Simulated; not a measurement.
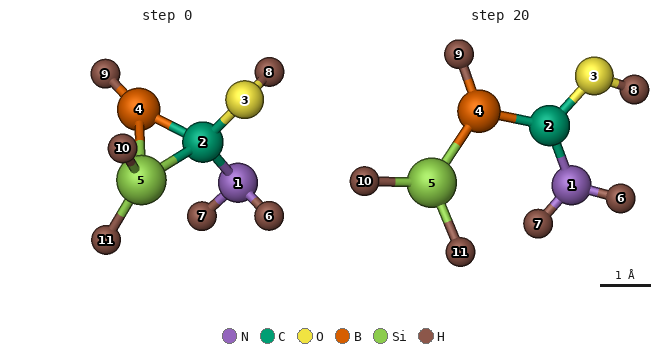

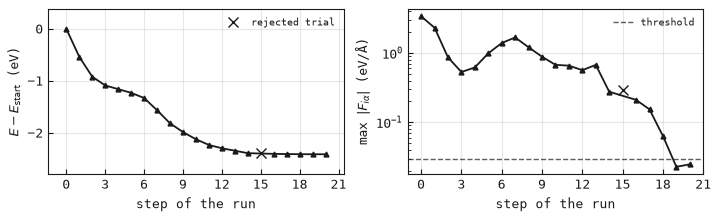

First and last geometry of a relaxation of CH6BNOSi (coarse preliminary run), with the history of the run. Style: ball-and-stick. Shown at a tilt.

The start comes from a force field.

Level of theory: RKS PBE-D4/def2-SVP.

Input
```yaml
crystal:
  periodic: [false, false, false]
  atoms:
    - {symbol: N, position_ang: [0.610500, -0.036900, 1.464200]}
    - {symbol: C, position_ang: [0.356700, -0.216700, 0.017900]}
    - {symbol: O, position_ang: [1.457500, -0.688700, -0.669900]}
    - {symbol: B, position_ang: [-0.921500, -0.900600, -0.388000]}
    - {symbol: Si, position_ang: [-0.549600, 1.035100, -0.877700]}
    - {symbol: H, position_ang: [1.301300, 0.755300, 1.558700]}
    - {symbol: H, position_ang: [-0.281100, 0.390700, 1.897800]}
    - {symbol: H, position_ang: [1.769800, -1.531000, -0.225500]}
    - {symbol: H, position_ang: [-1.710000, -1.831300, -0.359300]}
    - {symbol: H, position_ang: [-0.447300, 1.094500, -2.302500]}
    - {symbol: H, position_ang: [-1.520800, 1.872700, -0.095100]}
basis:
  gaussian: {orbitals: def2-SVP}
hamiltonian: {xc: pbe, dispersion: d4}
relax: {f_tol: 0.03, max_steps: 200}
```

Launched with:
```bash
dft run in.yaml --threads 4 --pin off --events-out ev --progress --plain --max-ram 10444MiB
```

> Did the run converge, and what did it change?

It converged. The largest move after the best rigid fit is that of H10, 2.07 Å. By element the largest moves are H 2.07 Å, O 1.21 Å, Si 0.87 Å, B 0.60 Å, C 0.55 Å, N 0.21 Å. Some distances before and after: O3–Si5 2.654 → 4.115 Å, C2–Si5 1.786 → 2.912 Å, B4–Si5 2.031 → 1.878 Å, N1–C2 1.479 → 1.363 Å. Bonds break: C2–Si5 (1.79 → 2.91 Å). Among the angles between lasting bonds that change: C2–B4–Si5 58.4° → 117.0°, C2–B4–H9 152.7° → 119.5°, Si5–B4–H9 148.3° → 123.1°. Over 19 accepted moves (20 points after the start) the energy falls by 2.412 eV. Largest force component: 3.4 eV/Å at the start, 0.025 eV/Å at the end. The line search rejected the trial step at point 15 of the run, counted from 0. Cost: 24 s on 4 threads of Arm Neoverse V2 (shared host).
